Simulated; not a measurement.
# CaCl: a trial structure relaxed

Where does CaCl go from the start given, nickel arsenide type (P6_3/mmc, No. 194)?

Method: DFT PBE, scalar-relativistic, plane waves, PAW.

1 further run of the same task is left out (it didn't finish).

### Step 1. The system as given

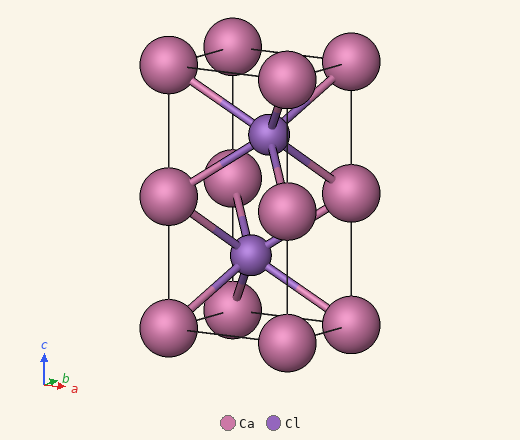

Start, viewed slightly off an axis; calcium pink, chlorine purple. Atoms on the faces are drawn again on the opposite ones.

Structure file:

```xyz
4
Lattice="4.2918 0.0000 0.0000 -2.1459 3.7168 0.0000 0.0000 0.0000 6.1311" Properties=species:S:1:pos:R:3 pbc="T T T"
Ca    0.0000    0.0000    0.0000
Ca    0.0000    0.0000    3.0655
Cl    0.0000    2.4778    1.5328
Cl    2.1459    1.2389    4.5983
```

### Step 2. Probe: one point at the start

input.yaml

```yaml
crystal:
  lattice:
    - [4.2917535139, 0.0, 0.0]
    - [-2.145876757, 3.7167675698, 0.0]
    - [0.0, 0.0, 6.1310769627]
  atoms:
    - { symbol: Ca, position: [0.0, 0.0, 0.0] }
    - { symbol: Ca, position: [0.0, 0.0, 0.5] }
    - { symbol: Cl, position: [0.3333333333, 0.6666666667, 0.25] }
    - { symbol: Cl, position: [0.6666666667, 0.3333333333, 0.75] }
basis:
  ecutwfc: 420
kpoints:
  mp_grid: { grid: [6, 6, 4] }
hamiltonian:
  xc: pbe
scf:
  occupations: { method: gaussian, width: 0.1 }
  lower_state_search: "off"
output:
  forces: true
  stress: true
  eigenvalues: true
```

On the command line:

```bash
dft run input.yaml --threads 1 --pin off --max-ram 2560MiB --backend cpu --events-out ev --progress --plain --runs-dir out
```

The log of the run, cut to the lines that bear on the results:

```text
Warning: RAYON_NUM_THREADS=1 ignored (pool sized by the plan → 1); use --threads N
[...]
Pseudopotentials: kind: paw
Pseudopotential: Ca, paw, valence charge 10, recommended cutoff 420 eV (normal), Ca.paw
Pseudopotential: Cl, paw, valence charge 7, recommended cutoff 420 eV (normal), Cl.paw
Functional definition: PBE
[...]
Crystal: 4 atoms, lattice volume = 97.800 Å³
Basis set: ecut = 420 eV, 1911 PW (Γ), exchange–correlation on 60×60×90 points (8 copies of the dense FFT grid, shifted against one another)
Bands: 21, of which v1, the nominal top of the filled ones, is band 17 counted from 1 (16 counted from 0)
Symmetry: 24 space group operations
Space group: P63/mmc (ITA 194), of the structure as read, at distance tolerance 4.6e-5 Å
k-points: 21 of 144
[...]
SCF iter   1: F=—  HF=-5797.683859 eV  |F-HF|=—  |Δ(HF+E_count)|=         —  Δρ=3.20e-3  dr2=8.01e-3  ethr=1.77e-3  ⟨swp⟩=7.4  Hψ=2398  notcnv=0
[...]
SCF iter   7: F=-5797.687202 eV  HF=-5797.687202 eV  |F-HF|=1.82e-9  |Δ(HF+E_count)|=   6.93e-8  Δρ=1.49e-6  dr2=2.44e-9  ethr=2.94e-10  ⟨swp⟩=6.2  Hψ=2024  notcnv=0
[...]
SCF converged after 7 iterations
Free energy (F): -5797.687202 eV
[...]
E sigma→0 (E₀):  -5797.683280 eV
Entropy (-TS):   -0.007844 eV (-1.961 meV/atom)
Fermi energy:    9.355784 eV
[...]
--- Forces (eV/Å), atoms counted from 1 ---
  atom   1  Ca    -0.00000000    -0.00000000     0.00000000
  atom   2  Ca    -0.00000000    -0.00000000     0.00000000
  atom   3  Cl     0.00000000    -0.00000000     0.00000000
  atom   4  Cl    -0.00000000     0.00000000     0.00000000
[...]
--- Stress (GPa, compression-positive) ---
        0.459177       0.000000       0.000000
        0.000000       0.459177       0.000000
        0.000000       0.000000       5.795060
  P = ⅓ Tr σ = 2.2378 GPa (22.378 kbar)
--- Band table (eV; the first three rows and the last of 21) ---
  k-point 0: bands = ["-33.1929", "-33.1018", "-14.6149", "-14.2964", "-14.2964", "-14.1993", "-14.1993", "-13.8267", "-9.6648", "-9.2071", "1.1199", "2.0034", "2.0034", "2.7432", "2.7432", "2.9815", "7.7353", "9.0285", "9.5418", "9.5418", "10.0375"]
[...]
```

It took 3.3 s on 1 thread of Arm Neoverse V1, shared host; peak memory 0.33 GiB.

Read-out: pressure 2.2 GPa, largest force 0.00 eV/Å, gap on this mesh none (metal). The gap decides the next run's mesh: 12×12×8 points.

### Step 3. Full relaxation

Changes to input.yaml since step 2:

```diff
@@ -13,3 +13,3 @@
 kpoints:
-  mp_grid: { grid: [6, 6, 4] }
+  mp_grid: { grid: [12, 12, 8] }
 hamiltonian:
@@ -18,3 +18,2 @@
   occupations: { method: gaussian, width: 0.1 }
-  lower_state_search: "off"
 output:
@@ -23 +22,6 @@
   eigenvalues: true
+relax:
+  adjacent_minimum: "off"
+  f_tol: 0.01
+  max_steps: 80
+  cell: { stress_tol: 0.05 }
```

On the command line:

```bash
dft run input.yaml --threads 1 --pin off --max-ram 2560MiB --backend cpu --events-out ev --progress --plain --runs-dir out
```

The log of the run:

```text
Warning: RAYON_NUM_THREADS=1 ignored (pool sized by the plan → 1); use --threads N
Engine: dft, aarch64-unknown-linux-gnu
Pseudopotentials: kind: paw
Pseudopotential: Ca, paw, valence charge 10, recommended cutoff 420 eV (normal), Ca.paw
Pseudopotential: Cl, paw, valence charge 7, recommended cutoff 420 eV (normal), Cl.paw
Functional definition: PBE
  parameter kappa = 0.804
  parameter beta = 0.06672455060314922
  exchange = pbe_x(kappa = kappa, mu = beta*pi^2/3)
  correlation = pbe_c(beta = beta)
Crystal: 4 atoms, lattice volume = 97.800 Å³
Basis set: ecut = 420 eV, 1911 PW (Γ), exchange–correlation on 60×60×90 points (8 copies of the dense FFT grid, shifted against one another)
Bands: 21, of which v1, the nominal top of the filled ones, is band 17 counted from 1 (16 counted from 0)
Symmetry: 24 space group operations
Space group: P63/mmc (ITA 194), of the structure as read, at distance tolerance 4.6e-5 Å
k-points: 95 of 1152
Non-local potential: Ca, projectors of the file, l = 0: 3, l = 1: 2, l = 2: 2
Non-local potential: Cl, projectors of the file, l = 0: 2, l = 1: 2, l = 2: 2
PAW form: soft (Blöchl's): semilocal exchange-correlation on the pseudo side does not see the compensation charge
PAW one-centre angular grid: Ca, 110 points (default); XC on 64 Gauss nodes
PAW one-centre angular grid: Cl, 110 points (default); XC on 64 Gauss nodes
Initial density: superposition of atomic densities (neutral atoms: chi_scale 0, normalization atom), corrected by the library's trained network
Initial wavefunctions: pseudopotential atomic-orbital guess
Functional: x = pbe(κ = 0.804, μ = 0.2195149727645171), c = pbe(β = 0.06672455060314922)
SCF iter   1: F=—  HF=-5797.661847 eV  |F-HF|=—  |Δ(HF+E_count)|=         —  Δρ=3.01e-3  dr2=8.04e-3  ethr=1.77e-3  ⟨swp⟩=7.6  Hψ=10955  notcnv=0
preconditioner: auto → Kerker (q_TF=auto, 2.288 Å⁻¹)  [metal: Δε(μ)=0.015 eV  Ē_g=7.328 eV  σ=0.100 eV  W_gap=0.09  n_scr=22 (ndim 8)  ℏωp=14.0 eV  f_vac=0.000  D(μ)=3.22/eV (n_scr^D=22)]
SCF iter   2: F=—  HF=-5797.663225 eV  |F-HF|=—  |Δ(HF+E_count)|=   1.38e-3  Δρ=1.80e-3  dr2=3.09e-3  ethr=2.36e-5  ⟨swp⟩=1.4  Hψ=2884  notcnv=0
SCF iter   3: F=—  HF=-5797.664289 eV  |F-HF|=—  |Δ(HF+E_count)|=   1.06e-3  Δρ=4.49e-4  dr2=3.57e-4  ethr=9.08e-6  ⟨swp⟩=2.0  Hψ=2279  notcnv=0
SCF iter   4: F=—  HF=-5797.664350 eV  |F-HF|=—  |Δ(HF+E_count)|=   6.07e-5  Δρ=1.66e-4  dr2=3.58e-5  ethr=1.05e-6  ⟨swp⟩=2.5  Hψ=2764  notcnv=0
SCF iter   5: F=—  HF=-5797.664357 eV  |F-HF|=—  |Δ(HF+E_count)|=   6.57e-6  Δρ=4.64e-5  dr2=2.40e-6  ethr=1.05e-7  ⟨swp⟩=2.0  Hψ=2577  notcnv=0
SCF iter   6: F=—  HF=-5797.664359 eV  |F-HF|=—  |Δ(HF+E_count)|=   2.32e-6  Δρ=1.20e-5  dr2=1.49e-7  ethr=7.07e-9  ⟨swp⟩=3.0  Hψ=3690  notcnv=0
SCF iter   7: F=-5797.664359 eV  HF=-5797.664359 eV  |F-HF|=8.25e-9  |Δ(HF+E_count)|=   1.79e-7  Δρ=2.90e-6  dr2=8.80e-9  ethr=2.94e-10  ⟨swp⟩=6.5  Hψ=9662  notcnv=0
SCF 1 converged in 7 iterations: F = -5797.664359 eV  dr2 = 8.80e-9
relax step   1: F+E_penalty+E_count = -5797.66435923 eV  Δ(F+E_penalty+E_count) = +0.000e0 eV  max|allowed force component| = 8.963e-18 eV/Å  Δτ_max = 0.0000 Å  P = +2.443 GPa  Ω = 97.800 Å³  (7 SCF iters, dr2 threshold 1.00e-7 eV, accepted)
Crystal: 4 atoms, lattice volume = 101.935 Å³
Basis set: ecut = 420 eV, 1959 PW (Γ), exchange–correlation on 60×60×90 points (8 copies of the dense FFT grid, shifted against one another)
Initial density: handed on by an earlier stage of this run
Initial wavefunctions: those handed on with the density
iter 1 solved again at ethr=2.24e-4 eV; its pass at ethr=3.10e-3 eV (dr2=7.62e-2 eV) is discarded
SCF iter   1: F=—  HF=-5797.833371 eV  |F-HF|=—  |Δ(HF+E_count)|=         —  Δρ=5.68e-3  dr2=7.88e-2  ethr=2.24e-4  ⟨swp⟩=1.0  Hψ=12540  notcnv=0
preconditioner: auto → Kerker (q_TF=auto, 2.272 Å⁻¹)  [metal: Δε(μ)=0.008 eV  Ē_g=7.259 eV  σ=0.100 eV  W_gap=0.04  n_scr=22 (ndim 8)  ℏωp=13.8 eV  f_vac=0.000  D(μ)=3.32/eV (n_scr^D=22)]
SCF iter   2: F=—  HF=-5797.818354 eV  |F-HF|=—  |Δ(HF+E_count)|=   1.50e-2  Δρ=3.17e-3  dr2=2.59e-2  ethr=2.24e-4  ⟨swp⟩=1.7  Hψ=2114  notcnv=0
SCF iter   3: F=—  HF=-5797.811660 eV  |F-HF|=—  |Δ(HF+E_count)|=   6.69e-3  Δρ=6.88e-4  dr2=8.93e-4  ethr=7.63e-5  ⟨swp⟩=2.5  Hψ=2596  notcnv=0
SCF iter   4: F=—  HF=-5797.811690 eV  |F-HF|=—  |Δ(HF+E_count)|=   3.04e-5  Δρ=2.18e-4  dr2=5.83e-5  ethr=2.63e-6  ⟨swp⟩=2.5  Hψ=3491  notcnv=0
SCF iter   5: F=—  HF=-5797.811728 eV  |F-HF|=—  |Δ(HF+E_count)|=   3.83e-5  Δρ=4.48e-5  dr2=2.07e-6  ethr=1.72e-7  ⟨swp⟩=2.1  Hψ=2794  notcnv=0
SCF iter   6: F=-5797.811731 eV  HF=-5797.811730 eV  |F-HF|=9.93e-8  |Δ(HF+E_count)|=   2.14e-6  Δρ=1.14e-5  dr2=1.89e-7  ethr=1.18e-9  ⟨swp⟩=7.1  Hψ=9776  notcnv=0
SCF 2 converged in 6 iterations: F = -5797.811731 eV  dr2 = 1.89e-7
relax step   2: F+E_penalty+E_count = -5797.81173050 eV  Δ(F+E_penalty+E_count) = -1.474e-1 eV  max|allowed force component| = 3.903e-18 eV/Å  Δτ_max = 0.0000 Å  P = +1.124 GPa  Ω = 101.935 Å³  energy of the carried Pulay correction = -1.277e-4 eV  (6 SCF iters, dr2 threshold 4.00e-7 eV, accepted)
Crystal: 4 atoms, lattice volume = 104.822 Å³
Basis set: ecut = 420 eV, 2033 PW (Γ), exchange–correlation on 60×60×90 points (8 copies of the dense FFT grid, shifted against one another)
iter 1 solved again at ethr=2.04e-4 eV; its pass at ethr=3.10e-3 eV (dr2=6.92e-2 eV) is discarded
SCF iter   1: F=—  HF=-5797.908669 eV  |F-HF|=—  |Δ(HF+E_count)|=         —  Δρ=5.42e-3  dr2=7.07e-2  ethr=2.04e-4  ⟨swp⟩=1.0  Hψ=12651  notcnv=0
preconditioner: auto → Kerker (q_TF=auto, 2.261 Å⁻¹)  [metal: Δε(μ)=0.028 eV  Ē_g=7.101 eV  σ=0.100 eV  W_gap=0.16  n_scr=22 (ndim 8)  ℏωp=13.6 eV  f_vac=0.000  D(μ)=3.26/eV (n_scr^D=22)]
SCF iter   2: F=—  HF=-5797.896760 eV  |F-HF|=—  |Δ(HF+E_count)|=   1.19e-2  Δρ=3.24e-3  dr2=2.68e-2  ethr=2.04e-4  ⟨swp⟩=1.0  Hψ=1998  notcnv=0
SCF iter   3: F=—  HF=-5797.890063 eV  |F-HF|=—  |Δ(HF+E_count)|=   6.70e-3  Δρ=6.07e-4  dr2=7.26e-4  ethr=7.89e-5  ⟨swp⟩=2.1  Hψ=2262  notcnv=0
SCF iter   4: F=—  HF=-5797.890237 eV  |F-HF|=—  |Δ(HF+E_count)|=   1.74e-4  Δρ=2.41e-4  dr2=7.27e-5  ethr=2.14e-6  ⟨swp⟩=2.5  Hψ=3532  notcnv=0
SCF iter   5: F=—  HF=-5797.890281 eV  |F-HF|=—  |Δ(HF+E_count)|=   4.43e-5  Δρ=6.57e-5  dr2=5.71e-6  ethr=2.14e-7  ⟨swp⟩=2.1  Hψ=2875  notcnv=0
SCF iter   6: F=—  HF=-5797.890282 eV  |F-HF|=—  |Δ(HF+E_count)|=   1.28e-6  Δρ=1.67e-5  dr2=4.55e-7  ethr=1.68e-8  ⟨swp⟩=2.1  Hψ=2764  notcnv=0
SCF iter   7: F=-5797.890282 eV  HF=-5797.890282 eV  |F-HF|=1.36e-8  |Δ(HF+E_count)|=   2.26e-7  Δρ=4.33e-6  dr2=3.91e-8  ethr=1.18e-9  ⟨swp⟩=6.2  Hψ=8567  notcnv=0
SCF 3 converged in 7 iterations: F = -5797.890282 eV  dr2 = 3.91e-8
relax step   3: F+E_penalty+E_count = -5797.89028246 eV  Δ(F+E_penalty+E_count) = -7.855e-2 eV  max|allowed force component| = 1.128e-17 eV/Å  Δτ_max = 0.0000 Å  P = +0.172 GPa  Ω = 104.822 Å³  energy of the carried Pulay correction = -2.139e-4 eV  (7 SCF iters, dr2 threshold 4.00e-7 eV, accepted)
[... from here on, the SCF cycles and remarks between the steps are left out ...]
relax step   4: F+E_penalty+E_count = -5797.95129134 eV  Δ(F+E_penalty+E_count) = -6.101e-2 eV  max|allowed force component| = 6.361e-18 eV/Å  Δτ_max = 0.0000 Å  P = -0.035 GPa  Ω = 102.232 Å³  energy of the carried Pulay correction = -1.377e-4 eV  (6 SCF iters, dr2 threshold 4.00e-7 eV, accepted)
relax step   5: F+E_penalty+E_count = -5798.02743160 eV  Δ(F+E_penalty+E_count) = -7.614e-2 eV  max|allowed force component| = 2.082e-17 eV/Å  Δτ_max = 0.0000 Å  P = -0.343 GPa  Ω = 101.314 Å³  energy of the carried Pulay correction = -1.107e-4 eV  (6 SCF iters, dr2 threshold 4.00e-7 eV, accepted)
relax step   6: F+E_penalty+E_count = -5798.15163558 eV  Δ(F+E_penalty+E_count) = -1.242e-1 eV  max|allowed force component| = 4.626e-17 eV/Å  Δτ_max = 0.0000 Å  P = -0.147 GPa  Ω = 98.825 Å³  energy of the carried Pulay correction = -3.509e-5 eV  (6 SCF iters, dr2 threshold 4.00e-7 eV, accepted)
relax step   7: F+E_penalty+E_count = -5798.26481131 eV  Δ(F+E_penalty+E_count) = -1.132e-1 eV  max|allowed force component| = 2.602e-17 eV/Å  Δτ_max = 0.0000 Å  P = +0.734 GPa  Ω = 95.352 Å³  energy of the carried Pulay correction = +7.400e-5 eV  (6 SCF iters, dr2 threshold 4.00e-7 eV, accepted)
relax step   8: F+E_penalty+E_count = -5798.28391709 eV  Δ(F+E_penalty+E_count) = -1.911e-2 eV  max|allowed force component| = 8.095e-18 eV/Å  Δτ_max = 0.0000 Å  P = +0.505 GPa  Ω = 95.940 Å³  energy of the carried Pulay correction = +5.445e-5 eV  (6 SCF iters, dr2 threshold 4.00e-7 eV, accepted)
relax step   9: F+E_penalty+E_count = -5798.28931879 eV  Δ(F+E_penalty+E_count) = -5.402e-3 eV  max|allowed force component| = 2.197e-17 eV/Å  Δτ_max = 0.0000 Å  P = +0.060 GPa  Ω = 97.532 Å³  energy of the carried Pulay correction = +4.038e-6 eV  (5 SCF iters, dr2 threshold 4.00e-7 eV, accepted)
relax step  10: F+E_penalty+E_count = -5798.28937049 eV  Δ(F+E_penalty+E_count) = -5.170e-5 eV  max|allowed force component| = 1.272e-17 eV/Å  Δτ_max = 0.0000 Å  P = +0.003 GPa  Ω = 97.728 Å³  energy of the carried Pulay correction = -2.159e-6 eV  (5 SCF iters, dr2 threshold 3.34e-8 eV, accepted)
relax step  11: F+E_penalty+E_count = -5798.35950560 eV  Δ(F+E_penalty+E_count) = -7.014e-2 eV  max|allowed force component| = 1.619e-17 eV/Å  Δτ_max = 0.0000 Å  P = +0.776 GPa  Ω = 97.728 Å³  stress off target by 2.21e0 GPa  SCF on the basis re-selected at this cell (its energy is not comparable with the rows above)  (7 SCF iters)
relax step  12: F+E_penalty+E_count = -5798.38594681 eV  Δ(F+E_penalty+E_count) = -2.644e-2 eV  max|allowed force component| = 9.252e-18 eV/Å  Δτ_max = 0.0000 Å  P = +0.296 GPa  Ω = 100.327 Å³  energy of the carried Pulay correction = -7.373e-5 eV  (6 SCF iters, dr2 threshold 4.00e-7 eV, accepted)
relax step  13: F+E_penalty+E_count = -5798.38864851 eV  Δ(F+E_penalty+E_count) = -2.702e-3 eV  max|allowed force component| = 2.544e-17 eV/Å  Δτ_max = 0.0000 Å  P = -0.128 GPa  Ω = 102.499 Å³  energy of the carried Pulay correction = -1.354e-4 eV  (6 SCF iters, dr2 threshold 4.00e-7 eV, accepted)
relax step  14: F+E_penalty+E_count = -5798.38917607 eV  Δ(F+E_penalty+E_count) = -5.276e-4 eV  max|allowed force component| = 6.072e-18 eV/Å  Δτ_max = 0.0000 Å  P = -0.005 GPa  Ω = 101.850 Å³  energy of the carried Pulay correction = -1.169e-4 eV  (6 SCF iters, dr2 threshold 2.14e-7 eV, accepted)
iter 1 solved again at ethr=7.50e-8 eV; its pass at ethr=3.10e-3 eV (dr2=2.55e-5 eV) is discarded
SCF iter   1: F=—  HF=-5798.389327 eV  |F-HF|=—  |Δ(HF+E_count)|=         —  Δρ=4.04e-5  dr2=1.96e-7  ethr=7.50e-8  ⟨swp⟩=4.0  Hψ=17582  notcnv=0
preconditioner: auto → Kerker (q_TF=auto, 2.272 Å⁻¹)  [metal: Δε(μ)=0.022 eV  Ē_g=6.710 eV  σ=0.100 eV  W_gap=0.12  n_scr=24 (ndim 8)  ℏωp=13.8 eV  f_vac=0.000  D(μ)=3.26/eV (n_scr^D=24)]
SCF iter   2: F=—  HF=-5798.389329 eV  |F-HF|=—  |Δ(HF+E_count)|=   2.28e-6  Δρ=2.10e-5  dr2=5.73e-8  ethr=5.77e-10  ⟨swp⟩=1.6  Hψ=2666  notcnv=0
SCF iter   3: F=—  HF=-5798.389330 eV  |F-HF|=—  |Δ(HF+E_count)|=   1.03e-6  Δρ=1.06e-6  dr2=2.32e-9  ethr=1.68e-10  ⟨swp⟩=2.0  Hψ=3539  notcnv=0
SCF iter   4: F=—  HF=-5798.389330 eV  |F-HF|=—  |Δ(HF+E_count)|=  1.09e-10  Δρ=3.71e-7  dr2=3.25e-10  ethr=6.83e-12  ⟨swp⟩=2.1  Hψ=3059  notcnv=0
SCF iter   5: F=-5798.389330 eV  HF=-5798.389330 eV  |F-HF|=2.73e-12  |Δ(HF+E_count)|=  2.36e-11  Δρ=1.06e-7  dr2=2.16e-11  ethr=1.00e-12  ⟨swp⟩=4.2  Hψ=9560  notcnv=0
SCF 15 converged in 5 iterations: F = -5798.389330 eV  dr2 = 2.16e-11
relax step  15: F+E_penalty+E_count = -5798.38933007 eV  Δ(F+E_penalty+E_count) = -1.540e-4 eV  max|allowed force component| = 8.095e-18 eV/Å  Δτ_max = 0.0000 Å  P = -0.003 GPa  Ω = 101.850 Å³  stress off target by 3.43e-3 GPa  SCF on the basis re-selected at this cell (its energy is not comparable with the rows above)  (5 SCF iters)
basis re-selected at this cell: Δ(F+E_penalty+E_count) = -1.540e-4 eV, ΔP = +0.002 GPa vs the last step (what re-selecting the basis moved, of the pressure what is left beyond the Pulay correction that the steps carried, after the strain that the cell walked since its last selection, with what the two solves' SCF thresholds leave and, on support functions, any second-order correction that the steps lacked; it is no measure of the basis error at this ecutwfc). This SCF's stress stands 3.43e-3 GPa from its target on what of the cell is left free (relax.cell.stress_tol is 5.00e-2 GPa) and its largest allowed force component is 8.10e-18 eV/Å (relax.f_tol is 1.00e-2 eV/Å): within both
SCF converged after 5 iterations
Free energy (F): -5798.389330 eV
Harris-Foulkes:  -5798.389330 eV  (|F-HF|=2.73e-12)
Internal energy: -5798.373044 eV  (E = F + TS)
E sigma→0 (E₀):  -5798.381187 eV
Entropy (-TS):   -0.016286 eV (-4.072 meV/atom)
Fermi energy:    8.362430 eV
--- Per-component energies (eV) ---
  E_band       = -314.394133
  E_kinetic    = 880.835802
  E_local      = -1897.313167  (includes V_loc(G=0)·N_el)
  E_nonlocal   = 184.709870
  E_hartree    = 613.912589
  E_xc         = -489.744429
  E_vxc        = -587.829662  (∫ρ·V_xc dr)
  E_paw        = -3035.107394  (= ΣΔE_a)
  E_vpaw       = -122.622251  (= ΣTr[D̂ρ^β])
  E_aug_tail   = 0.000170  (compensation charges beyond the density's cutoff)
  E_ewald      = -2055.666483
  E_smearing   = -0.016286  (= −TS)
  E_closure    = -0.000000  (closes the sum)
  Σ components = -5798.389330   (vs F -5798.389330, Δ=0.00e0)
--- Forces (eV/Å), atoms counted from 1 ---
  atom   1  Ca     0.00000000    -0.00000000     0.00000000
  atom   2  Ca    -0.00000000     0.00000000     0.00000000
  atom   3  Cl     0.00000000     0.00000000     0.00000000
  atom   4  Cl    -0.00000000    -0.00000000     0.00000000
  max |Σ_I F_I| component: 4.63e-18 eV/Å
--- Stress (GPa, compression-positive) ---
       -0.003426       0.000000       0.000000
        0.000000      -0.003426       0.000000
        0.000000       0.000000      -0.001532
  P = ⅓ Tr σ = -0.0028 GPa (-0.028 kbar)
--- Band table (eV; the first three rows and the last of 95) ---
  k-point 0: bands = ["-34.0109", "-34.0088", "-15.1613", "-15.0705", "-14.9417", "-14.9417", "-14.9381", "-14.9381", "-9.7630", "-9.5521", "0.8226", "2.0299", "2.9852", "2.9852", "3.1839", "3.1839", "6.3022", "8.8236", "9.1110", "9.9840", "9.9840"]
  k-point 1: bands = ["-34.0108", "-34.0088", "-15.1580", "-15.0740", "-14.9416", "-14.9416", "-14.9382", "-14.9382", "-9.7550", "-9.5602", "0.8586", "1.9673", "2.9923", "2.9923", "3.1759", "3.1759", "6.4041", "8.7237", "9.1447", "10.0115", "10.0115"]
  k-point 2: bands = ["-34.0106", "-34.0091", "-15.1483", "-15.0841", "-14.9412", "-14.9412", "-14.9386", "-14.9386", "-9.7323", "-9.5832", "0.9638", "1.8008", "3.0128", "3.0128", "3.1532", "3.1532", "6.6860", "8.4439", "9.2444", "10.0876", "10.0876"]
  k-point 94: bands = ["-33.9890", "-33.9890", "-15.0832", "-15.0832", "-15.0732", "-15.0732", "-15.0542", "-15.0542", "-9.3292", "-9.3292", "1.6393", "1.6393", "1.6789", "1.6789", "1.9064", "1.9064", "8.8043", "8.8043", "9.9775", "9.9775", "10.4528"]
--- Relaxed structure (13 steps of the walk, 13 accepted, 2 SCFs on fresh bases) ---
  F+E_penalty+E_count = -5798.38933007 eV   max|allowed force component| = 8.095e-18 eV/Å   (the final SCF, on the basis selected at the relaxed cell)
  cell:  # Å, volume = 101.8495 Å³
    - [3.7262712892126792, 2.506393571467435e-11, 0.0]
    - [-1.8631356446280456, 3.2270455978382384, 0.0]
    - [0.0, 0.0, 8.469924210311625]
  atoms:
    - { symbol: Ca, position: [1.3734339816309113e-34, -8.852128253698663e-35, -6.646543678447037e-37] }
    - { symbol: Ca, position: [4.351784849908331e-34, 3.2385835040318305e-36, 0.49999999999999994] }
    - { symbol: Cl, position: [0.3333333333333333, 0.6666666666666666, 0.24999999999999997] }
    - { symbol: Cl, position: [0.6666666666666666, 0.3333333333333333, 0.7499999999999998] }
```

Run time: 3.1 min. Hardware: 1 thread of Arm Neoverse V1, shared host; peak memory 0.44 GiB.

Step by step:

```
step  energy from step 1 (eV/cell)  largest force component (eV/Å)  pressure (GPa)  volume (Å³)
   1                        0.0000                          0.0000            2.44        97.80
   2                       -0.1474                          0.0000            1.12       101.94
   3                       -0.2259                          0.0000            0.17       104.82
   4                       -0.2869                          0.0000           -0.04       102.23
   5                       -0.3631                          0.0000           -0.34       101.31
   6                       -0.4873                          0.0000           -0.15        98.82
   7                       -0.6005                          0.0000            0.73        95.35
   8                       -0.6196                          0.0000            0.50        95.94
   9                       -0.6250                          0.0000            0.06        97.53
  10                       -0.6250                          0.0000            0.00        97.73
  11                       -0.6951                          0.0000            0.78        97.73
  12                       -0.7216                          0.0000            0.30       100.33
  13                       -0.7243                          0.0000           -0.13       102.50
  14                       -0.7248                          0.0000            0.00       101.85
  15                       -0.7250                          0.0000            0.00       101.85
```

Step 1 is the start. Steps 11, 15 each repeat the geometry before them on a plane-wave basis chosen anew, so the energy can jump there without any move.

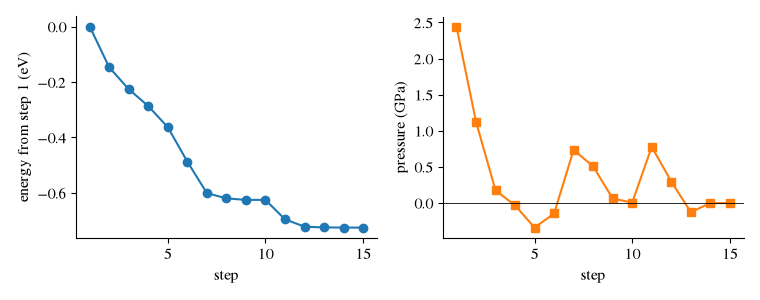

Energy and pressure along the relaxation.

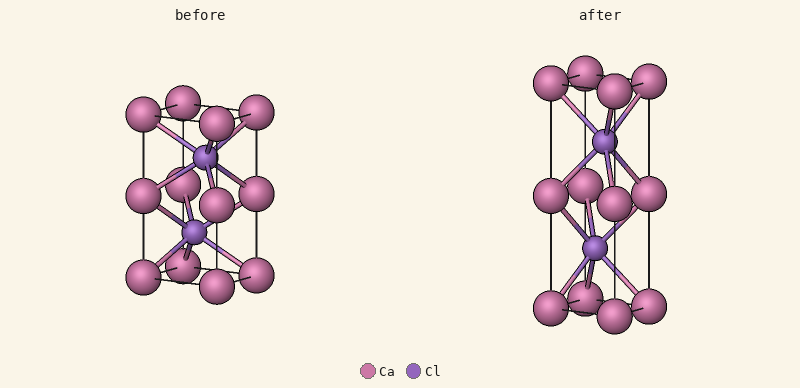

Before and after, at one scale.

|  | before | after | change |
| --- | --- | --- | --- |
| a (Å) | 4.292 | 3.726 | -13.2 % |
| b (Å) | 4.292 | 3.726 | -13.2 % |
| c (Å) | 6.131 | 8.470 | +38.1 % |
| volume (Å³/atom) | 24.45 | 25.46 | +4.1 % |
| shortest distance (Å) | 2.914 | 3.019 | +3.6 % |
| space group (0.01 Å) | P6_3/mmc | P6_3/mmc | same |

Forces and stress were held to the start's 24 operations: a distortion of lower symmetry was not tested.

(Continued in part 2 of 2.)
